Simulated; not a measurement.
## Electronic structure of BH₄NSi (SMILES B1N[SiH2]1) in real space

Input file:

```
crystal:
  periodic: [false, false, false]
  atoms:
    - { symbol: B, position_ang: [-0.8416, -0.6303, -0.3294] }
    - { symbol: "N", position_ang: [0.3089, 0.0362, -1.0621] }
    - { symbol: Si, position_ang: [0.6651, 0.1492, 0.6136] }
    - { symbol: H, position_ang: [-1.8967, -1.0506, -0.3594] }
    - { symbol: H, position_ang: [0.0084, 0.9778, -1.3985] }
    - { symbol: H, position_ang: [0.3191, 1.4166, 1.2964] }
    - { symbol: H, position_ang: [1.4982, -0.967, 1.1938] }
basis:
  gaussian: { orbitals: def2-SVP }
hamiltonian:
  xc: b3lyp
relax:
  f_tol: 0.02
  max_steps: 40
scf:
  lower_state_search: "off"
output:
  orbitals: {}
```

Command:

```sh
dft run input.yaml --threads 1 --pin off --max-ram 2048MiB --backend cpu --events-out ev --progress --plain --runs-dir out
```

The fields are those of the relaxed geometry.

These are results of an electronic-structure code, RKS B3LYP/def2-SVP, not measurements.

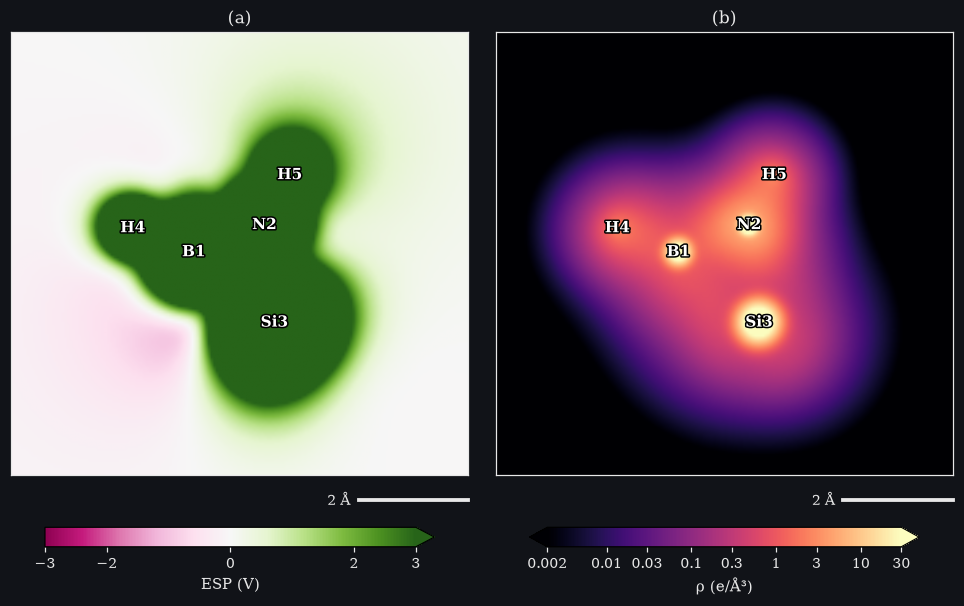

Figure 1. (a) molecular electrostatic potential; (b) electron density on the plane of atoms B1, N2 and Si3.

Question: Read the bonding off the picture.

Answer: The section cuts through B, N, Si and H sites.
B–N (1.38 Å): ρ at the midpoint is about 2 e/Å³.
Si–N (1.79 Å): ρ at the midpoint is about 0.87 e/Å³.
Si–B (1.95 Å): ρ is about 0.69 e/Å³ halfway.
N–H (1.02 Å): ρ is about 2.8 e/Å³ halfway.
B–H (1.20 Å): the density is about 1.2 e/Å³ at the midpoint.
In this plane, outside the dense part of the molecule, the potential is most negative (−1.0 V) near H4.

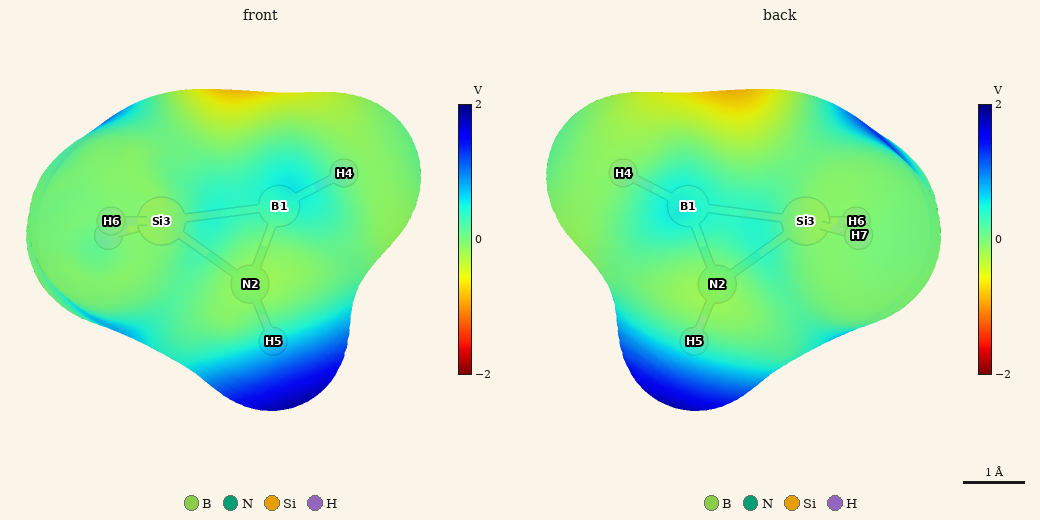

Figure 2. The electrostatic potential painted on the density surface at 0.002 e/bohr³, seen from the front and from behind; the colour scale runs from red (negative) to blue (positive).

Question: Describe the electrostatic potential map.

Answer: The most negative region (about −0.8 V) lies over H4, the most positive (about +1.8 V) over H5.

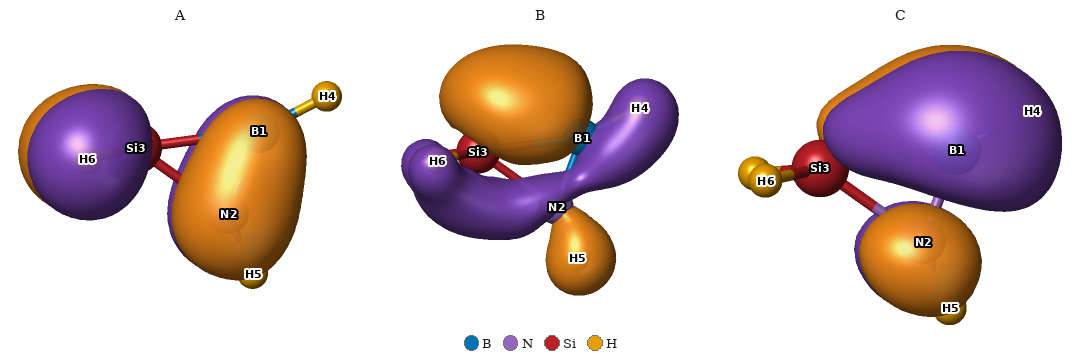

Figure 3. Three frontier orbitals at ±0.1 Å⁻³ᐟ² (orange and purple are the two phases), in no order.

Question: Order the three orbitals by energy and name them.

Answer: A is the HOMO−1 (−8.20 eV). By Hirshfeld shares it lies mainly on N2 (about 40 %), Si3 (about 20 %), H7 (about 15 %), H6 (about 15 %) and B1 (about 15 %). B is the HOMO (−6.79 eV). By Hirshfeld shares it lies mainly on Si3 (about 45 %), B1 (about 30 %) and N2 (about 10 %). C is the LUMO (−0.20 eV). By Hirshfeld shares it lies mainly on B1 (about 55 %), N2 (about 25 %) and H4 (about 5 %).

Question: What is the HOMO–LUMO gap?

Answer: 6.59 eV between the orbital energies.

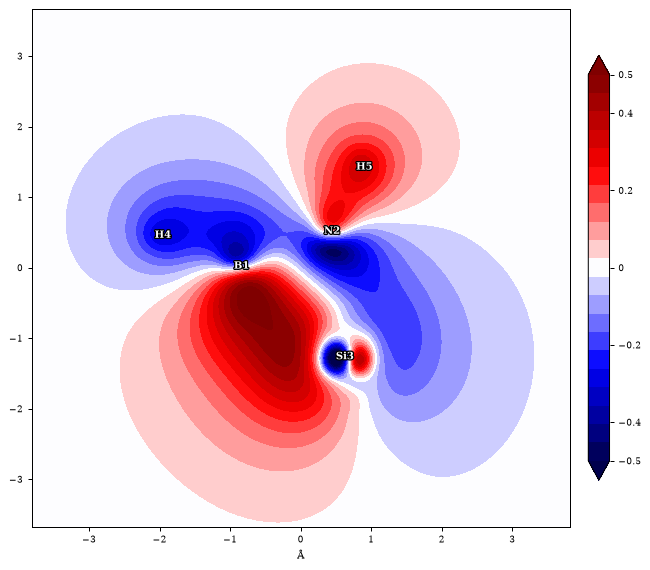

Figure 4. The HOMO on the plane of atoms B1, N2 and Si3 (values in Å⁻³ᐟ²; the overall sign is arbitrary).

Question: Describe this orbital and give its energy.

Answer: By Hirshfeld shares it lies mainly on Si3 (about 45 %), B1 (about 30 %) and N2 (about 10 %). Its energy is −6.79 eV.

The B3LYP/def2-SVP relaxation behind this (7 atoms in its input) took 86 s of wall time on one thread of Intel Xeon at 2.5 GHz (Skylake/Cascade Lake), with a peak memory of 0.13 GiB. The host was shared with other jobs. The program was a development build.
